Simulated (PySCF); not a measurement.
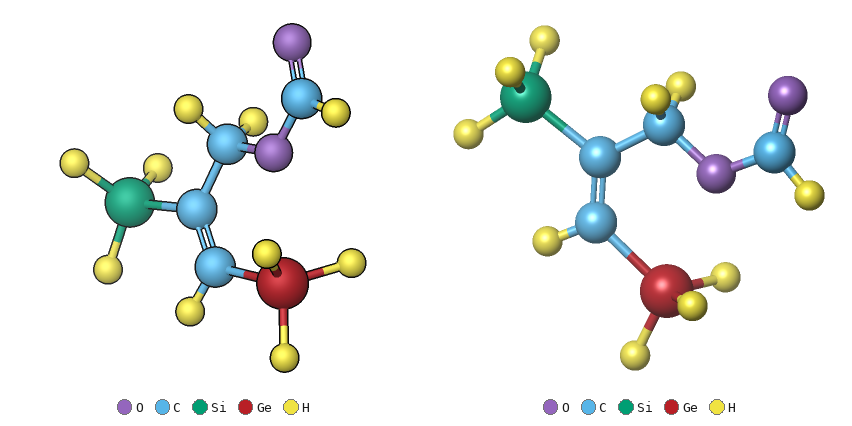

Both panels show the same species.

Computed geometry: GFN2-xTB optimisation. No frequency run is at hand to confirm it as a minimum.

Describe the molecule.

Formula C4H10GeO2Si. SMILES: `O=COC/C([SiH3])=[CH]\[GeH3]`. Among its groups: ester, alkene, Si–H bond. Coordination: 3 C trigonal planar; 1 O bent; 1 C tetrahedral; 1 Si tetrahedral; 1 Ge tetrahedral.

The parts below concern this one geometry. Atoms keep their numbers from picture to picture.

## Shape

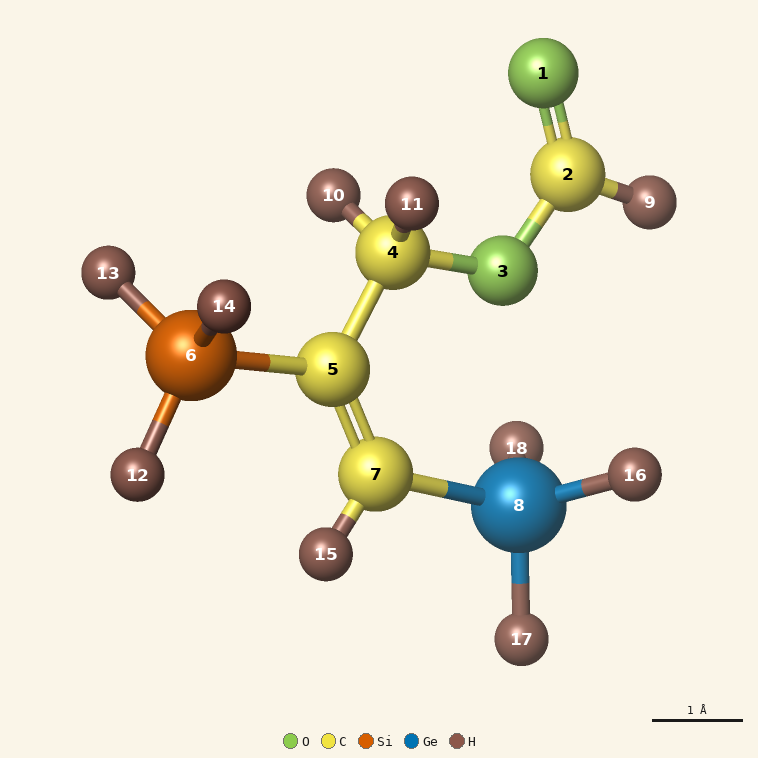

Numbered structure. No frequency run is at hand to confirm it as a minimum.

Which atoms are bonded, and how long are the bonds? Leave out bonds to hydrogen.

```tsv
bond	length (Å)
O1–C2	1.194
C2–O3	1.319
O3–C4	1.425
C4–C5	1.495
C5–Si6	1.894
C5–C7	1.330
C7–Ge8	1.951
```

## Quadrupole coupling

No frequency run is at hand to confirm it as a minimum. Electric field gradients from the ground-state density, PBE0/pcSseg-1 (PySCF 2.14.0), non-relativistic apart from any core potentials.

Give the largest field-gradient component, the quadrupole coupling constant and the asymmetry for 17O at O1 (Q = −25.6 mb), 17O at O3 (Q = −25.6 mb), 73Ge at Ge8 (Q = −196 mb).

```json
{"atom": "O1", "V_zz (a.u.)": "−1.643", "e²qQ/h (MHz)": "9.88", "η": "0.30"}
{"atom": "O3", "V_zz (a.u.)": "1.629", "e²qQ/h (MHz)": "−9.80", "η": "0.39"}
{"atom": "Ge8", "V_zz (a.u.)": "0.404", "e²qQ/h (MHz)": "−18.61", "η": "0.55"}
```

## NMR shielding

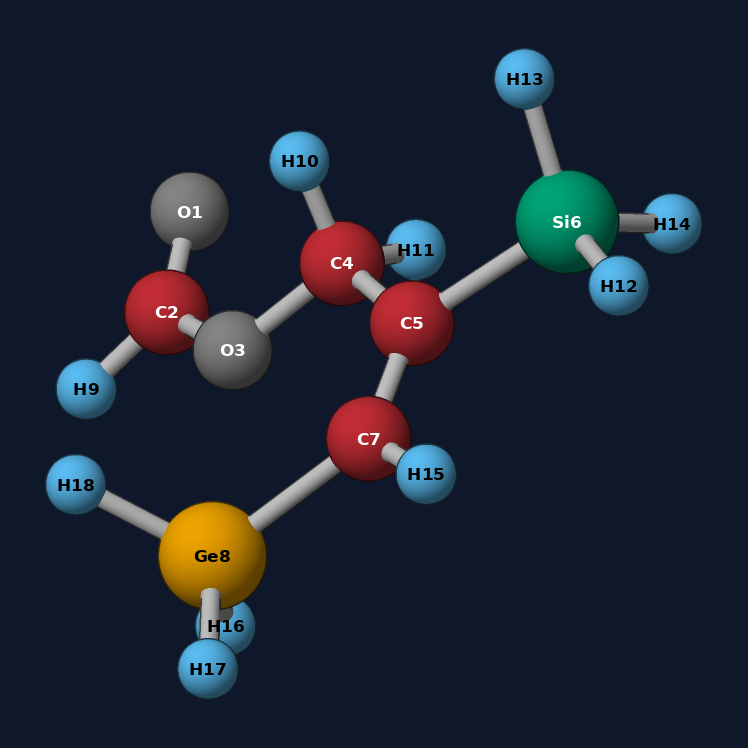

No frequency run is at hand to confirm it as a minimum. Method: GIAO PBE0/pcSseg-1 NMR shielding, non-relativistic, gas phase (PySCF 2.14.0). Principal shieldings σ11 ≤ σ22 ≤ σ33, span Ω = σ33 − σ11, skew κ = 3(σiso − σ22)/Ω.

Give the shielding tensors of the C atoms.

```json
{"atom": "C2", "σ11": "−81.0", "σ22": "73.9", "σ33": "79.6", "σiso": "24.2", "Ω": "160.5", "κ": "−0.93"}
{"atom": "C4", "σ11": "99.2", "σ22": "102.6", "σ33": "144.5", "σiso": "115.4", "Ω": "45.3", "κ": "0.85"}
{"atom": "C5", "σ11": "−87.0", "σ22": "22.5", "σ33": "160.8", "σiso": "32.1", "Ω": "247.8", "κ": "0.12"}
{"atom": "C7", "σ11": "−68.3", "σ22": "35.4", "σ33": "164.8", "σiso": "44.0", "Ω": "233.1", "κ": "0.11"}
```

Shieldings and span in ppm.

## Electronic properties

No frequency run is at hand to confirm it as a minimum. Level of theory: PBE0/pcSseg-1, gas phase (PySCF 2.14.0).

What is the HOMO–LUMO gap?

Answer. 7.04 eV.

Give the HOMO energy (Kohn–Sham orbital) at this level.

Answer. −7.91 eV.

Estimate the dipole moment.

Answer. 1.39 D.

The geometry is semi-empirical. Around Ge, Si such bond lengths and angles can be off by a tenth of an ångström or more and by several degrees, and values that hang on the shape move with them.

The PBE0/pcSseg-1 NMR shielding run behind this (18 atoms in its input) took 1.8 min of wall time on one thread of Arm Neoverse N1, with a peak memory of 1 GiB. The host was shared, so the time is rough.
